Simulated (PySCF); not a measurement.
C$_{5}$H$_{8}$O$_{2}$Si

Input file:

```
{"job": {"kind": "uv", "xc": "B3LYP", "basis": "def2-SVPD", "nstates": 8, "ntriplets": 3}, "charge": 0, "multiplicity": 1}
O     -0.302790    -0.117650    -1.911138
Si     0.563869    -0.073108    -0.539997
C     -0.616163     0.309218     0.854235
C     -1.914057     1.009675     0.557661
C     -1.922303    -0.432657     0.925731
C      2.074703    -1.182030    -0.270803
C      2.792869    -0.071534    -0.421256
O      1.922755     0.965213    -0.684150
H      0.132337    -0.067234    -2.760055
H     -0.160300     0.544942     1.807252
H     -2.275505     1.729297     1.276722
H     -2.121748     1.270040    -0.467485
H     -2.135865    -1.150727     0.150564
H     -2.291302    -0.715988     1.900095
H      2.403968    -2.173532    -0.036657
H      3.841934     0.165020    -0.392130
```

Launched as:

```sh
OMP_NUM_THREADS=1 python probes_run.py task.json out
```

Geometry: GFN2-xTB.

Level of theory: PySCF 2.14.0, B3LYP/def2-SVPD, SCF density, gas phase.

What will maps of the electron density and electron localisation function show?

C–C (1.33 Å): ρ is about 2.3 e/Å³ halfway; the ELF peaks at about 0.90 between the atoms: a short, multiple covalent bond.
C–O (1.38 Å): ρ at the midpoint is about 2.2 e/Å³, with its minimum of 1.9 e/Å³ about 0.5 Å from C; the ELF peaks at about 0.90 between the atoms (a shared but strongly polarised pair).
C–Si (1.89 Å): ρ at the midpoint is about 0.89 e/Å³; the ELF peaks at about 0.90 between the atoms, as expected for localised, covalent bonding.

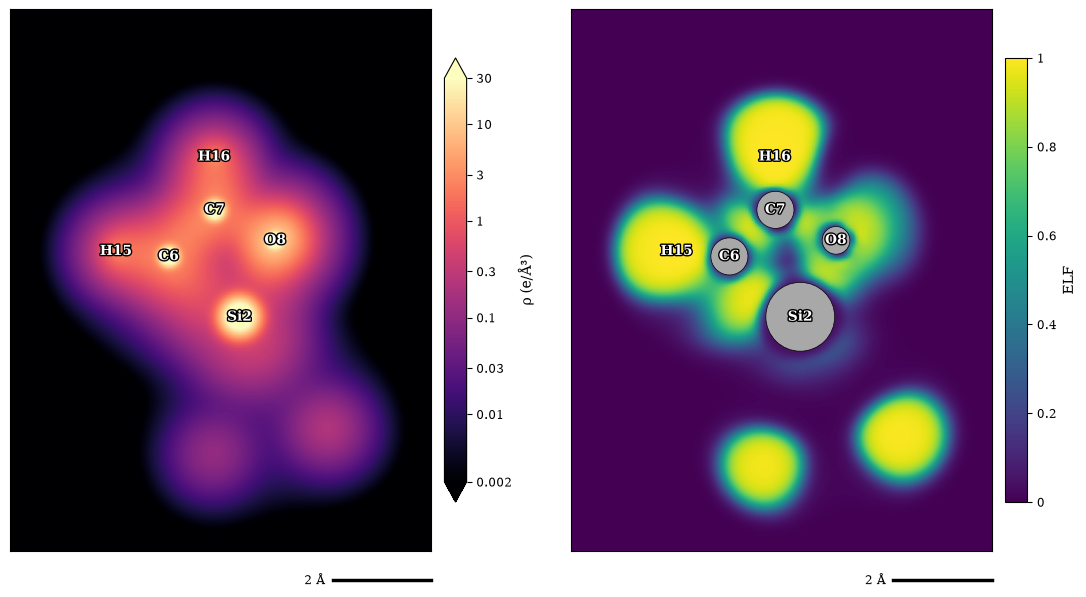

Computed electron density and electron localisation function on the plane of atoms C6, C7 and O8, in this order. Grey discs cover the atomic cores in the ELF map. 

The TDDFT B3LYP/def2-SVPD run behind this (16 atoms in its input) took 1.7 min (wall time) on one thread of Arm Neoverse N1, with a peak memory of 0.94 GiB. The host was shared, so the time is rough.
